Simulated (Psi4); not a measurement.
**PbO (SMILES [O][Pb]): M06-L/def2-TZVPD (core potential, sweep point 4)**

What is the vertical electron affinity of PbO at M06-L/def2-TZVPD (core potential, sweep point 4)? 

The results are computed with Psi4 1.11.

4 further runs of the same task are left out: 4 set aside as unsound or not needed.

## Step 1: The structure to begin with

The species is PbO (2 atoms), meant as a singlet with charge 0. As SMILES, `[O][Pb]`. The bond length is the measured one.

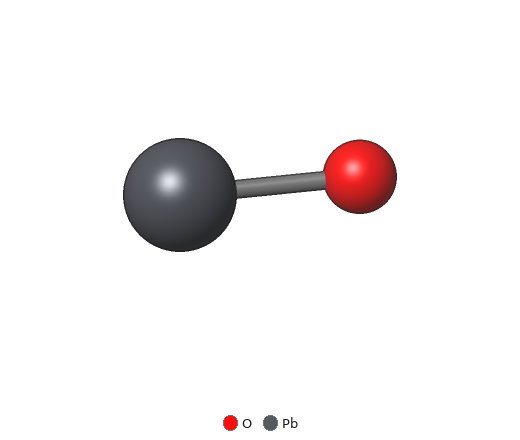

The structure, seen from a chosen angle (oxygen red, lead dark grey).

## Step 2: A single-point energy at M06-L/def2-TZVPD (core potential, sweep point 4)

Input file opb.in:

```
memory 1600 mb

molecule m {
  0 1
  O      0.000000     0.000000     0.000000
  Pb     0.000000     0.000000     1.921813
  symmetry c1
}

set basis def2-TZVPD
set reference rks
set puream true
set scf_type pk
set dft_radial_points 50
set dft_spherical_points 194

e_tot, wfn = energy('m06-l', return_wfn=True)
```

Launch:

```
psi4 -i opb.in -o opb.out -n 1
```

opb.out:

```text
[...]
    !!!  WARNING: ECP capability is in beta. Please check occupations closely.  !!!
[...]
  Running in c1 symmetry.
[...]
  Nuclear repulsion =   48.462149583710804
[...]
  Multiplicity = 1
[...]
  Nalpha       = 15
  Nbeta        = 15
[...]
    Number of basis functions: 96
[...]
   @RKS iter   1:  -267.66853586040639   -9.01317e-01   1.21759e-02 DIIS/ADIIS
[...]
   @RKS iter  10:  -268.24651005541983   -6.55679e-07   9.99275e-07 DIIS
[...]
    Orbital Energies [Eh]
    ---------------------
    Doubly Occupied:
       1A    -18.916887     2A     -5.413607     3A     -3.278433
       4A     -3.278433     5A     -3.263631     6A     -0.885861
       7A     -0.817839     8A     -0.817837     9A     -0.806350
      10A     -0.806350    11A     -0.754420    12A     -0.435387
      13A     -0.228723    14A     -0.228723    15A     -0.226993
[...]
  @RKS Final Energy:  -268.24651005541983
   => Energetics <=
    Nuclear Repulsion Energy =             48.4621495837108043
    One-Electron Energy =                -537.1160616841543742
    Two-Electron Energy =                 245.1706661524431183
    DFT Exchange-Correlation Energy =     -24.7632641074193742
    Empirical Dispersion Energy =           0.0000000000000000
    VV10 Nonlocal Energy =                  0.0000000000000000
    Total Energy =                       -268.2465100554198330
[...]
 Multipole Moments:
 ------------------------------------------------------------------------------------
     Multipole            Electronic (a.u.)      Nuclear  (a.u.)        Total (a.u.)
 ------------------------------------------------------------------------------------
 L = 1.  Multiply by 2.5417464519 to convert [e a0] to [Debye]
 Dipole X            :          0.0000216            0.0000000            0.0000216
 Dipole Y            :          0.0000236            0.0000000            0.0000236
 Dipole Z            :         23.0653569          -21.2728729            1.7924840
 Magnitude           :                                                    1.7924840
[...]
```

It took 4.5 s on 1 thread of Intel Xeon Platinum 8488C (Sapphire Rapids), shared host; peak memory 0.5 GiB.

## Step 3: The doublet anion, same level

Input file input.inp:

```
memory 1600 MB

molecule {
  -1 2
  O      0.000000     0.000000     0.000000
  Pb     0.000000     0.000000     1.921813
  symmetry c1
}

set reference uks
set puream true
set scf_type pk
set dft_radial_points 50
set dft_spherical_points 194
set maxiter 150

energy("m06-l/def2-TZVPD")
```

Launch:

```
psi4 -i input.inp -o input.out -n 1
```

input.out:

```text
[...]
    !!!  WARNING: ECP capability is in beta. Please check occupations closely.  !!!
[...]
  Running in c1 symmetry.
[...]
  Nuclear repulsion =   48.462149583710804
[...]
  Multiplicity = 2
[...]
  Nalpha       = 16
  Nbeta        = 15
[...]
    Number of basis functions: 96
[...]
   @UKS iter   1:  -267.52855840865516   -7.61339e-01   1.30200e-02 ADIIS/DIIS
[...]
   @UKS iter  16:  -268.25405316335736   -4.47624e-07   6.62229e-07 DIIS
[...]
   @S^2 Observed:                7.532757354E-01
[...]
    Orbital Energies [Eh]
    ---------------------
    Alpha Occupied:
       1A    -18.711100     2A     -5.185501     3A     -3.052953
       4A     -3.044521     5A     -3.039178     6A     -0.680351
       7A     -0.588934     8A     -0.588753     9A     -0.584200
      10A     -0.577799    11A     -0.540349    12A     -0.225065
      13A     -0.038539    14A     -0.035755    15A     -0.030994
      16A      0.077570
    Alpha Virtual:
      17A      0.088310    18A      0.144952    19A      0.157764
      20A      0.193671    21A      0.195875    22A      0.203830
      23A      0.210928    24A      0.222109    25A      0.260596
[...]
  @UKS Final Energy:  -268.25405316335736
   => Energetics <=
    Nuclear Repulsion Energy =             48.4621495837108043
    One-Electron Energy =                -543.6498632513098528
    Two-Electron Energy =                 251.8718094855470895
    DFT Exchange-Correlation Energy =     -24.9381489813053925
    Empirical Dispersion Energy =           0.0000000000000000
    VV10 Nonlocal Energy =                  0.0000000000000000
    Total Energy =                       -268.2540531633573551
[...]
 Multipole Moments:
 ------------------------------------------------------------------------------------
     Multipole            Electronic (a.u.)      Nuclear  (a.u.)        Total (a.u.)
 ------------------------------------------------------------------------------------
 L = 1.  Multiply by 2.5417464519 to convert [e a0] to [Debye]
 Dipole X            :         -0.0001341            0.0000000           -0.0001341
 Dipole Y            :          0.0001082            0.0000000            0.0001082
 Dipole Z            :         22.5512190          -21.2728729            1.2783461
 Magnitude           :                                                    1.2783461
[...]
```

Wall time 7.8 s (1 thread of Intel Xeon Platinum 8488C (Sapphire Rapids), shared host); peak memory 0.5 GiB.

## Step 4: What came out

Level: M06-L/def2-TZVPD (core potential, sweep point 4).

```
                                         quantity          value
                        singlet PbO: total energy  -268.24651 Eh
                       singlet PbO: dipole moment         4.56 D
                         singlet PbO: HOMO energy       -6.18 eV
                         singlet PbO: LUMO energy       -2.68 eV
                       singlet PbO: HOMO–LUMO gap        3.50 eV
                      doublet anion: total energy  -268.25405 Eh
doublet anion: HOMO energy (highest over α and β)        2.11 eV
 doublet anion: LUMO energy (lowest over α and β)        2.40 eV
                              doublet anion: ⟨S²⟩          0.753
vertical electron affinity (to the doublet anion)       0.205 eV
```

What this shows: At fixed nuclei the extra electron is bound by 0.21 eV (4.7 kcal/mol). The HOMO (doublet anion) lies at positive energy, 2.11 eV, as semi-local functionals often give for anions; only total energies tell whether the electron is bound.
